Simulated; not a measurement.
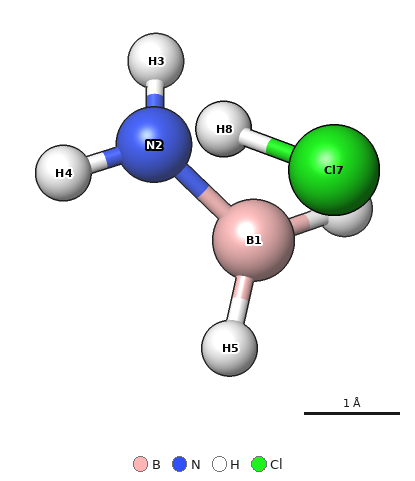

Figure 1. The starting structure (ball-and-stick view, seen at a tilt; atoms are numbered from 1 in the order of the input).

Molecular dynamics, with input and output: BNH$_{5}$Cl (part 1 of 3)

BNH$_{5}$Cl, computed with RKS LDA/6-31G*.

It belongs to a series of runs on one base structure; here: dynamics from the highest image of the converged band. Figures and captions count atoms from 1; the log counts them from 0 in places.

Input file:
```yaml
crystal:
  periodic: [false, false, false]
  atoms:
    - { symbol: B, position_ang: [0.000968, -0.002511, 0.276435] }
    - { symbol: "N", position_ang: [-0.002767, 0.005664, 1.747518] }
    - { symbol: H, position_ang: [-0.815857, -0.358928, 2.253575] }
    - { symbol: H, position_ang: [0.874053, -0.136429, 2.258515] }
    - { symbol: H, position_ang: [1.067323, 0.027107, -0.275549] }
    - { symbol: H, position_ang: [-1.036311, -0.247231, -0.277641] }
    - { symbol: Cl, position_ang: [-0.323632, 2.48413, 0.503755] }
    - { symbol: H, position_ang: [-0.184277, 1.390498, 1.509492] }
basis:
  gaussian: { orbitals: "6-31G*" }
hamiltonian:
  xc: lda
md:
  timestep: 0.5
  n_steps: 200
  ensemble: nve
  temperature: 300.0
  initial_velocities: maxwell_boltzmann
  seed: 2608
```

Hardware: 1 thread of Arm Neoverse V2, 24 GiB of memory available, shared host.

Launch command:
```bash
dft run input.yaml --threads 1 --pin off --max-ram 2048MiB --backend cpu --events-out ev --progress --plain --runs-dir out
```

Log:
```
Engine: dft, aarch64-unknown-linux-gnu
Functional definition: SPW92
  exchange = slater_x
  correlation = pw_c
780 factors; their error is unknown
mean field evaluation 1: about -14703.1460 eV, gradient 5.1e1 eV
mean field evaluation 2: about -14692.0917 eV, gradient 8.5e1 eV
mean field evaluation 4: about -14708.4864 eV, gradient 4.1e0 eV
mean field evaluation 8: about -14708.4963 eV, gradient 1.9e-1 eV
mean field -14708.49638957 eV, -540.5272725399 hartree, gradient 6.1e-5 eV, S^2 0.000000; 0 other end points of the search recorded, 0 dependent functions left out
the calculation of the forces begins
reference -14708.49641386 eV, -540.5272734323 hartree; 17, 17 occupied and 42, 42 virtual orbitals, 780 factors
md step     0: t =     0.00 fs  T =   300.0 K  F+E_penalty+E_count = -14708.49638957 eV  E_kin = 0.232668 eV  conserved = -14708.26372157 eV  (24 SCF iters)
these checks for a lower state are left out or cut short: starts, cluster_reference, orbital_swaps, neighbouring_geometries, increment
780 factors; their error is unknown
mean field evaluation 16: about -14708.5232 eV, gradient 9.1e-1 eV
mean field -14708.48829971 eV, -540.5269752428 hartree, gradient 1.0e-5 eV, S^2 0.000000; 0 other end points of the search recorded, 0 dependent functions left out
the calculation of the forces begins
reference -14708.48832396 eV, -540.5269761342 hartree; 17, 17 occupied and 42, 42 virtual orbitals, 780 factors
md step     1: t =     0.50 fs  T =   289.8 K  F+E_penalty+E_count = -14708.48829971 eV  E_kin = 0.224742 eV  conserved = -14708.26355807 eV  (29 SCF iters)
[... from here on the SCF iterations and repeated set-up lines of each step are left out, up to the last step ...]
md step     2: t =     1.00 fs  T =   262.4 K  F+E_penalty+E_count = -14708.46661094 eV  E_kin = 0.203535 eV  conserved = -14708.26307633 eV  (29 SCF iters)
md step     3: t =     1.50 fs  T =   227.5 K  F+E_penalty+E_count = -14708.43891263 eV  E_kin = 0.176437 eV  conserved = -14708.26247528 eV  (29 SCF iters)
md step     4: t =     2.00 fs  T =   196.7 K  F+E_penalty+E_count = -14708.41458513 eV  E_kin = 0.152560 eV  conserved = -14708.26202480 eV  (30 SCF iters)
md step     5: t =     2.50 fs  T =   178.9 K  F+E_penalty+E_count = -14708.40063975 eV  E_kin = 0.138712 eV  conserved = -14708.26192756 eV  (30 SCF iters)
md step     6: t =     3.00 fs  T =   175.9 K  F+E_penalty+E_count = -14708.39863047 eV  E_kin = 0.136434 eV  conserved = -14708.26219660 eV  (30 SCF iters)
md step     7: t =     3.50 fs  T =   182.8 K  F+E_penalty+E_count = -14708.40442290 eV  E_kin = 0.141760 eV  conserved = -14708.26266260 eV  (30 SCF iters)
md step     8: t =     4.00 fs  T =   190.4 K  F+E_penalty+E_count = -14708.41073412 eV  E_kin = 0.147637 eV  conserved = -14708.26309752 eV  (30 SCF iters)
md step     9: t =     4.50 fs  T =   190.0 K  F+E_penalty+E_count = -14708.41065228 eV  E_kin = 0.147318 eV  conserved = -14708.26333412 eV  (28 SCF iters)
md step    10: t =     5.00 fs  T =   176.7 K  F+E_penalty+E_count = -14708.40033396 eV  E_kin = 0.137032 eV  conserved = -14708.26330162 eV  (29 SCF iters)
md step    11: t =     5.50 fs  T =   151.1 K  F+E_penalty+E_count = -14708.38021729 eV  E_kin = 0.117207 eV  conserved = -14708.26301069 eV  (30 SCF iters)
md step    12: t =     6.00 fs  T =   119.0 K  F+E_penalty+E_count = -14708.35486510 eV  E_kin = 0.092318 eV  conserved = -14708.26254732 eV  (30 SCF iters)
md step    13: t =     6.50 fs  T =    89.6 K  F+E_penalty+E_count = -14708.33153758 eV  E_kin = 0.069461 eV  conserved = -14708.26207645 eV  (30 SCF iters)
md step    14: t =     7.00 fs  T =    71.9 K  F+E_penalty+E_count = -14708.31754978 eV  E_kin = 0.055746 eV  conserved = -14708.26180332 eV  (30 SCF iters)
md step    15: t =     7.50 fs  T =    71.2 K  F+E_penalty+E_count = -14708.31710049 eV  E_kin = 0.055230 eV  conserved = -14708.26187097 eV  (30 SCF iters)
md step    16: t =     8.00 fs  T =    86.2 K  F+E_penalty+E_count = -14708.32912412 eV  E_kin = 0.066863 eV  conserved = -14708.26226070 eV  (26 SCF iters)
md step    17: t =     8.50 fs  T =   109.4 K  F+E_penalty+E_count = -14708.34760281 eV  E_kin = 0.084811 eV  conserved = -14708.26279151 eV  (30 SCF iters)
md step    18: t =     9.00 fs  T =   130.4 K  F+E_penalty+E_count = -14708.36433920 eV  E_kin = 0.101118 eV  conserved = -14708.26322119 eV  (29 SCF iters)
md step    19: t =     9.50 fs  T =   141.0 K  F+E_penalty+E_count = -14708.37269897 eV  E_kin = 0.109336 eV  conserved = -14708.26336302 eV  (29 SCF iters)
md step    20: t =    10.00 fs  T =   138.4 K  F+E_penalty+E_count = -14708.37052976 eV  E_kin = 0.107373 eV  conserved = -14708.26315697 eV  (29 SCF iters)
md step    21: t =    10.50 fs  T =   126.9 K  F+E_penalty+E_count = -14708.36108833 eV  E_kin = 0.098392 eV  conserved = -14708.26269607 eV  (31 SCF iters)
md step    22: t =    11.00 fs  T =   115.2 K  F+E_penalty+E_count = -14708.35154554 eV  E_kin = 0.089339 eV  conserved = -14708.26220617 eV  (30 SCF iters)
md step    23: t =    11.50 fs  T =   112.8 K  F+E_penalty+E_count = -14708.34946314 eV  E_kin = 0.087514 eV  conserved = -14708.26194873 eV  (30 SCF iters)
md step    24: t =    12.00 fs  T =   124.7 K  F+E_penalty+E_count = -14708.35880641 eV  E_kin = 0.096741 eV  conserved = -14708.26206529 eV  (30 SCF iters)
md step    25: t =    12.50 fs  T =   148.7 K  F+E_penalty+E_count = -14708.37779194 eV  E_kin = 0.115305 eV  conserved = -14708.26248663 eV  (31 SCF iters)
md step    26: t =    13.00 fs  T =   176.5 K  F+E_penalty+E_count = -14708.39989118 eV  E_kin = 0.136896 eV  conserved = -14708.26299557 eV  (30 SCF iters)
md step    27: t =    13.50 fs  T =   198.2 K  F+E_penalty+E_count = -14708.41711306 eV  E_kin = 0.153740 eV  conserved = -14708.26337319 eV  (30 SCF iters)
md step    28: t =    14.00 fs  T =   206.2 K  F+E_penalty+E_count = -14708.42342038 eV  E_kin = 0.159923 eV  conserved = -14708.26349720 eV  (31 SCF iters)
md step    29: t =    14.50 fs  T =   197.8 K  F+E_penalty+E_count = -14708.41675586 eV  E_kin = 0.153409 eV  conserved = -14708.26334651 eV  (28 SCF iters)
md step    30: t =    15.00 fs  T =   176.0 K  F+E_penalty+E_count = -14708.39946643 eV  E_kin = 0.136494 eV  conserved = -14708.26297240 eV  (29 SCF iters)
md step    31: t =    15.50 fs  T =   148.3 K  F+E_penalty+E_count = -14708.37747953 eV  E_kin = 0.114990 eV  conserved = -14708.26248952 eV  (31 SCF iters)
md step    32: t =    16.00 fs  T =   124.2 K  F+E_penalty+E_count = -14708.35840964 eV  E_kin = 0.096337 eV  conserved = -14708.26207251 eV  (30 SCF iters)
md step    33: t =    16.50 fs  T =   112.0 K  F+E_penalty+E_count = -14708.34876821 eV  E_kin = 0.086862 eV  conserved = -14708.26190660 eV  (30 SCF iters)
md step    34: t =    17.00 fs  T =   114.8 K  F+E_penalty+E_count = -14708.35111183 eV  E_kin = 0.089025 eV  conserved = -14708.26208723 eV  (26 SCF iters)
md step    35: t =    17.50 fs  T =   129.1 K  F+E_penalty+E_count = -14708.36263111 eV  E_kin = 0.100087 eV  conserved = -14708.26254392 eV  (30 SCF iters)
md step    36: t =    18.00 fs  T =   146.0 K  F+E_penalty+E_count = -14708.37626472 eV  E_kin = 0.113198 eV  conserved = -14708.26306679 eV  (30 SCF iters)
md step    37: t =    18.50 fs  T =   155.4 K  F+E_penalty+E_count = -14708.38393492 eV  E_kin = 0.120519 eV  conserved = -14708.26341556 eV  (30 SCF iters)
md step    38: t =    19.00 fs  T =   150.7 K  F+E_penalty+E_count = -14708.38027970 eV  E_kin = 0.116853 eV  conserved = -14708.26342692 eV  (28 SCF iters)
md step    39: t =    19.50 fs  T =   131.7 K  F+E_penalty+E_count = -14708.36520394 eV  E_kin = 0.102127 eV  conserved = -14708.26307679 eV  (30 SCF iters)
md step    40: t =    20.00 fs  T =   105.4 K  F+E_penalty+E_count = -14708.34422569 eV  E_kin = 0.081725 eV  conserved = -14708.26250061 eV  (30 SCF iters)
md step    41: t =    20.50 fs  T =    83.0 K  F+E_penalty+E_count = -14708.32631991 eV  E_kin = 0.064363 eV  conserved = -14708.26195666 eV  (30 SCF iters)
md step    42: t =    21.00 fs  T =    75.1 K  F+E_penalty+E_count = -14708.31991558 eV  E_kin = 0.058210 eV  conserved = -14708.26170524 eV  (28 SCF iters)
md step    43: t =    21.50 fs  T =    86.5 K  F+E_penalty+E_count = -14708.32892992 eV  E_kin = 0.067078 eV  conserved = -14708.26185242 eV  (30 SCF iters)
md step    44: t =    22.00 fs  T =   114.6 K  F+E_penalty+E_count = -14708.35113886 eV  E_kin = 0.088849 eV  conserved = -14708.26229026 eV  (29 SCF iters)
md step    45: t =    22.50 fs  T =   150.8 K  F+E_penalty+E_count = -14708.37975595 eV  E_kin = 0.116965 eV  conserved = -14708.26279050 eV  (29 SCF iters)
md step    46: t =    23.00 fs  T =   185.3 K  F+E_penalty+E_count = -14708.40688934 eV  E_kin = 0.143738 eV  conserved = -14708.26315130 eV  (29 SCF iters)
md step    47: t =    23.50 fs  T =   210.8 K  F+E_penalty+E_count = -14708.42672319 eV  E_kin = 0.163452 eV  conserved = -14708.26327129 eV  (29 SCF iters)
md step    48: t =    24.00 fs  T =   224.5 K  F+E_penalty+E_count = -14708.43722761 eV  E_kin = 0.174089 eV  conserved = -14708.26313907 eV  (29 SCF iters)
md step    49: t =    24.50 fs  T =   229.0 K  F+E_penalty+E_count = -14708.44041912 eV  E_kin = 0.177613 eV  conserved = -14708.26280580 eV  (30 SCF iters)
md step    50: t =    25.00 fs  T =   231.0 K  F+E_penalty+E_count = -14708.44152503 eV  E_kin = 0.179142 eV  conserved = -14708.26238265 eV  (30 SCF iters)
md step    51: t =    25.50 fs  T =   238.7 K  F+E_penalty+E_count = -14708.44715524 eV  E_kin = 0.185119 eV  conserved = -14708.26203609 eV  (30 SCF iters)
md step    52: t =    26.00 fs  T =   258.8 K  F+E_penalty+E_count = -14708.46267090 eV  E_kin = 0.200737 eV  conserved = -14708.26193399 eV  (27 SCF iters)
md step    53: t =    26.50 fs  T =   293.3 K  F+E_penalty+E_count = -14708.48962564 eV  E_kin = 0.227475 eV  conserved = -14708.26215037 eV  (30 SCF iters)
md step    54: t =    27.00 fs  T =   337.9 K  F+E_penalty+E_count = -14708.52467493 eV  E_kin = 0.262067 eV  conserved = -14708.26260825 eV  (30 SCF iters)
md step    55: t =    27.50 fs  T =   383.8 K  F+E_penalty+E_count = -14708.56078126 eV  E_kin = 0.297666 eV  conserved = -14708.26311539 eV  (30 SCF iters)
md step    56: t =    28.00 fs  T =   421.3 K  F+E_penalty+E_count = -14708.59018302 eV  E_kin = 0.326721 eV  conserved = -14708.26346245 eV  (30 SCF iters)
md step    57: t =    28.50 fs  T =   443.7 K  F+E_penalty+E_count = -14708.60765550 eV  E_kin = 0.344144 eV  conserved = -14708.26351179 eV  (30 SCF iters)
md step    58: t =    29.00 fs  T =   450.5 K  F+E_penalty+E_count = -14708.61266589 eV  E_kin = 0.349418 eV  conserved = -14708.26324809 eV  (29 SCF iters)
md step    59: t =    29.50 fs  T =   447.2 K  F+E_penalty+E_count = -14708.60958827 eV  E_kin = 0.346795 eV  conserved = -14708.26279366 eV  (28 SCF iters)
md step    60: t =    30.00 fs  T =   442.8 K  F+E_penalty+E_count = -14708.60575265 eV  E_kin = 0.343381 eV  conserved = -14708.26237160 eV  (28 SCF iters)
md step    61: t =    30.50 fs  T =   445.9 K  F+E_penalty+E_count = -14708.60798278 eV  E_kin = 0.345791 eV  conserved = -14708.26219150 eV  (29 SCF iters)
md step    62: t =    31.00 fs  T =   460.4 K  F+E_penalty+E_count = -14708.61938455 eV  E_kin = 0.357070 eV  conserved = -14708.26231453 eV  (29 SCF iters)
md step    63: t =    31.50 fs  T =   484.5 K  F+E_penalty+E_count = -14708.63835379 eV  E_kin = 0.375731 eV  conserved = -14708.26262320 eV  (29 SCF iters)
md step    64: t =    32.00 fs  T =   512.3 K  F+E_penalty+E_count = -14708.66025450 eV  E_kin = 0.397324 eV  conserved = -14708.26293099 eV  (29 SCF iters)
md step    65: t =    32.50 fs  T =   537.8 K  F+E_penalty+E_count = -14708.68022155 eV  E_kin = 0.417104 eV  conserved = -14708.26311722 eV  (29 SCF iters)
md step    66: t =    33.00 fs  T =   557.0 K  F+E_penalty+E_count = -14708.69512739 eV  E_kin = 0.431963 eV  conserved = -14708.26316396 eV  (29 SCF iters)
md step    67: t =    33.50 fs  T =   568.6 K  F+E_penalty+E_count = -14708.70407743 eV  E_kin = 0.440978 eV  conserved = -14708.26309936 eV  (29 SCF iters)
md step    68: t =    34.00 fs  T =   574.0 K  F+E_penalty+E_count = -14708.70811371 eV  E_kin = 0.445166 eV  conserved = -14708.26294727 eV  (29 SCF iters)
md step    69: t =    34.50 fs  T =   576.5 K  F+E_penalty+E_count = -14708.70981326 eV  E_kin = 0.447076 eV  conserved = -14708.26273715 eV  (29 SCF iters)
md step    70: t =    35.00 fs  T =   580.4 K  F+E_penalty+E_count = -14708.71267849 eV  E_kin = 0.450136 eV  conserved = -14708.26254286 eV  (29 SCF iters)
md step    71: t =    35.50 fs  T =   589.8 K  F+E_penalty+E_count = -14708.71989928 eV  E_kin = 0.457431 eV  conserved = -14708.26246785 eV  (25 SCF iters)
md step    72: t =    36.00 fs  T =   606.3 K  F+E_penalty+E_count = -14708.73276185 eV  E_kin = 0.470189 eV  conserved = -14708.26257316 eV  (28 SCF iters)
md step    73: t =    36.50 fs  T =   627.9 K  F+E_penalty+E_count = -14708.74975859 eV  E_kin = 0.486942 eV  conserved = -14708.26281688 eV  (29 SCF iters)
md step    74: t =    37.00 fs  T =   650.1 K  F+E_penalty+E_count = -14708.76724724 eV  E_kin = 0.504176 eV  conserved = -14708.26307152 eV  (29 SCF iters)
md step    75: t =    37.50 fs  T =   668.2 K  F+E_penalty+E_count = -14708.78141051 eV  E_kin = 0.518214 eV  conserved = -14708.26319664 eV  (29 SCF iters)
md step    76: t =    38.00 fs  T =   679.9 K  F+E_penalty+E_count = -14708.79042572 eV  E_kin = 0.527317 eV  conserved = -14708.26310917 eV  (29 SCF iters)
md step    77: t =    38.50 fs  T =   687.2 K  F+E_penalty+E_count = -14708.79575743 eV  E_kin = 0.532938 eV  conserved = -14708.26281972 eV  (29 SCF iters)
md step    78: t =    39.00 fs  T =   695.7 K  F+E_penalty+E_count = -14708.80196562 eV  E_kin = 0.539523 eV  conserved = -14708.26244249 eV  (29 SCF iters)
md step    79: t =    39.50 fs  T =   712.7 K  F+E_penalty+E_count = -14708.81490234 eV  E_kin = 0.552736 eV  conserved = -14708.26216670 eV  (29 SCF iters)
md step    80: t =    40.00 fs  T =   743.5 K  F+E_penalty+E_count = -14708.83880208 eV  E_kin = 0.576631 eV  conserved = -14708.26217063 eV  (29 SCF iters)
md step    81: t =    40.50 fs  T =   788.0 K  F+E_penalty+E_count = -14708.87362598 eV  E_kin = 0.611126 eV  conserved = -14708.26250042 eV  (28 SCF iters)
md step    82: t =    41.00 fs  T =   839.9 K  F+E_penalty+E_count = -14708.91443504 eV  E_kin = 0.651425 eV  conserved = -14708.26301025 eV  (29 SCF iters)
md step    83: t =    41.50 fs  T =   889.9 K  F+E_penalty+E_count = -14708.95363152 eV  E_kin = 0.690200 eV  conserved = -14708.26343155 eV  (29 SCF iters)
md step    84: t =    42.00 fs  T =   930.2 K  F+E_penalty+E_count = -14708.98498885 eV  E_kin = 0.721447 eV  conserved = -14708.26354137 eV  (29 SCF iters)
md step    85: t =    42.50 fs  T =   958.9 K  F+E_penalty+E_count = -14709.00698458 eV  E_kin = 0.743678 eV  conserved = -14708.26330702 eV  (29 SCF iters)
md step    86: t =    43.00 fs  T =   980.5 K  F+E_penalty+E_count = -14709.02329837 eV  E_kin = 0.760398 eV  conserved = -14708.26290006 eV  (29 SCF iters)
md step    87: t =    43.50 fs  T =  1002.8 K  F+E_penalty+E_count = -14709.04028480 eV  E_kin = 0.777727 eV  conserved = -14708.26255762 eV  (29 SCF iters)
md step    88: t =    44.00 fs  T =  1032.8 K  F+E_penalty+E_count = -14709.06343343 eV  E_kin = 0.801024 eV  conserved = -14708.26240918 eV  (29 SCF iters)
md step    89: t =    44.50 fs  T =  1073.9 K  F+E_penalty+E_count = -14709.09531695 eV  E_kin = 0.832883 eV  conserved = -14708.26243399 eV  (26 SCF iters)
md step    90: t =    45.00 fs  T =  1125.8 K  F+E_penalty+E_count = -14709.13570009 eV  E_kin = 0.873137 eV  conserved = -14708.26256337 eV  (29 SCF iters)
md step    91: t =    45.50 fs  T =  1185.9 K  F+E_penalty+E_count = -14709.18247217 eV  E_kin = 0.919705 eV  conserved = -14708.26276747 eV  (29 SCF iters)
md step    92: t =    46.00 fs  T =  1249.6 K  F+E_penalty+E_count = -14709.23219685 eV  E_kin = 0.969167 eV  conserved = -14708.26302988 eV  (28 SCF iters)
md step    93: t =    46.50 fs  T =  1311.6 K  F+E_penalty+E_count = -14709.28053076 eV  E_kin = 1.017239 eV  conserved = -14708.26329158 eV  (30 SCF iters)
md step    94: t =    47.00 fs  T =  1366.5 K  F+E_penalty+E_count = -14709.32322598 eV  E_kin = 1.059769 eV  conserved = -14708.26345652 eV  (29 SCF iters)
md step    95: t =    47.50 fs  T =  1410.8 K  F+E_penalty+E_count = -14709.35763207 eV  E_kin = 1.094188 eV  conserved = -14708.26344406 eV  (29 SCF iters)
md step    96: t =    48.00 fs  T =  1445.0 K  F+E_penalty+E_count = -14709.38393869 eV  E_kin = 1.120704 eV  conserved = -14708.26323442 eV  (29 SCF iters)
md step    97: t =    48.50 fs  T =  1473.2 K  F+E_penalty+E_count = -14709.40545153 eV  E_kin = 1.142559 eV  conserved = -14708.26289215 eV  (30 SCF iters)
md step    98: t =    49.00 fs  T =  1502.1 K  F+E_penalty+E_count = -14709.42752740 eV  E_kin = 1.164958 eV  conserved = -14708.26256946 eV  (29 SCF iters)
md step    99: t =    49.50 fs  T =  1537.9 K  F+E_penalty+E_count = -14709.45518191 eV  E_kin = 1.192719 eV  conserved = -14708.26246311 eV  (30 SCF iters)
md step   100: t =    50.00 fs  T =  1582.6 K  F+E_penalty+E_count = -14709.49010767 eV  E_kin = 1.227399 eV  conserved = -14708.26270875 eV  (28 SCF iters)
md step   101: t =    50.50 fs  T =  1631.6 K  F+E_penalty+E_count = -14709.52870355 eV  E_kin = 1.265435 eV  conserved = -14708.26326903 eV  (29 SCF iters)
md step   102: t =    51.00 fs  T =  1674.7 K  F+E_penalty+E_count = -14709.56271999 eV  E_kin = 1.298801 eV  conserved = -14708.26391884 eV  (28 SCF iters)
md step   103: t =    51.50 fs  T =  1699.8 K  F+E_penalty+E_count = -14709.58268738 eV  E_kin = 1.318325 eV  conserved = -14708.26436264 eV  (29 SCF iters)
md step   104: t =    52.00 fs  T =  1699.4 K  F+E_penalty+E_count = -14709.58236179 eV  E_kin = 1.317952 eV  conserved = -14708.26440997 eV  (29 SCF iters)
md step   105: t =    52.50 fs  T =  1673.0 K  F+E_penalty+E_count = -14709.56156604 eV  E_kin = 1.297474 eV  conserved = -14708.26409204 eV  (27 SCF iters)
md step   106: t =    53.00 fs  T =  1627.3 K  F+E_penalty+E_count = -14709.52569800 eV  E_kin = 1.262063 eV  conserved = -14708.26363519 eV  (28 SCF iters)
md step   107: t =    53.50 fs  T =  1571.8 K  F+E_penalty+E_count = -14709.48232294 eV  E_kin = 1.219024 eV  conserved = -14708.26329901 eV  (28 SCF iters)
```

Run time: the LDA/6-31G* dynamics run behind this (8 atoms in its input) took 2.6 min of wall time on one thread of Arm Neoverse V2. The machine was shared with other jobs. The program was a development build.
